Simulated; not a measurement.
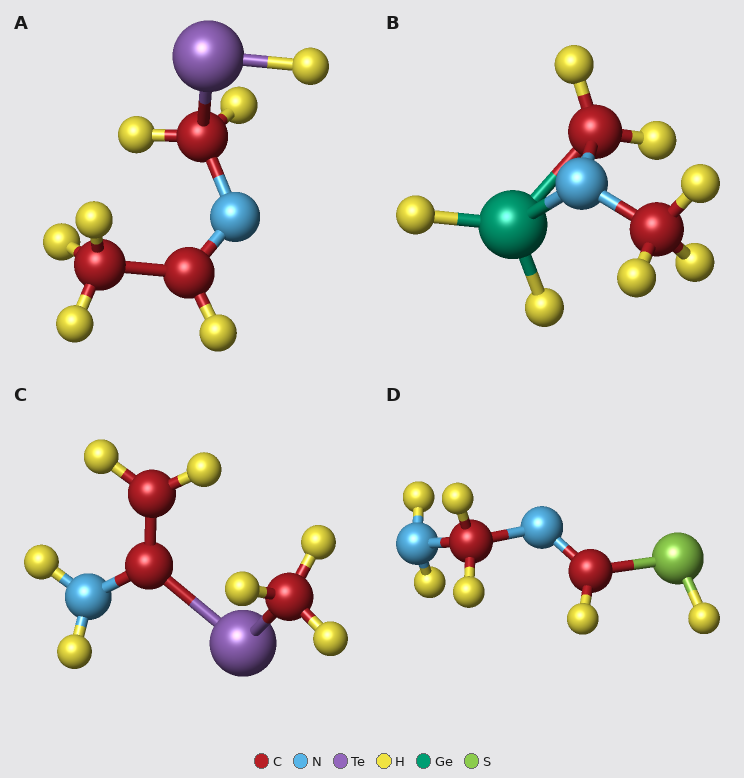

```sh
dft run in.yaml --threads 4 --pin off --events-out ev --progress --plain --max-ram 10444MiB
```

```yaml
crystal:
  periodic: [false, false, false]
  atoms:
    - {symbol: C, position_ang: [-0.055090, 1.164275, 0.808838]}
    - {symbol: C, position_ang: [-0.162665, -0.158317, 0.936729]}
    - {symbol: N, position_ang: [0.025781, -0.867057, 2.109298]}
    - {symbol: Te, position_ang: [-0.794483, -1.416900, -0.639654]}
    - {symbol: C, position_ang: [-0.039334, -0.186172, -2.207586]}
    - {symbol: H, position_ang: [-0.357077, 1.680561, -0.090532]}
    - {symbol: H, position_ang: [0.324670, 1.768162, 1.628580]}
    - {symbol: H, position_ang: [0.530181, -1.735272, 2.014501]}
    - {symbol: H, position_ang: [0.344702, -0.312485, 2.891179]}
    - {symbol: H, position_ang: [0.975575, 0.114416, -1.956089]}
    - {symbol: H, position_ang: [-0.037294, -0.789565, -3.114647]}
    - {symbol: H, position_ang: [-0.677966, 0.683053, -2.346317]}
basis:
  gaussian: {orbitals: def2-TZVPP}
hamiltonian: {xc: pbe, dispersion: d4}
output: {forces: true, orbitals: {seedname: orbitals}}
```

> Which picture belongs to the input above?

C. The file holds C3H7NTe, `C=C(N)[Te]C`.

Timing: 4 timed runs behind this (inputs of 11 to 12 atoms) took 13 s to 2.8 min of wall time each, on 4 threads of various AMD EPYC and Arm Neoverse processors. The hosts were shared, so the times are rough. The program was a development build.
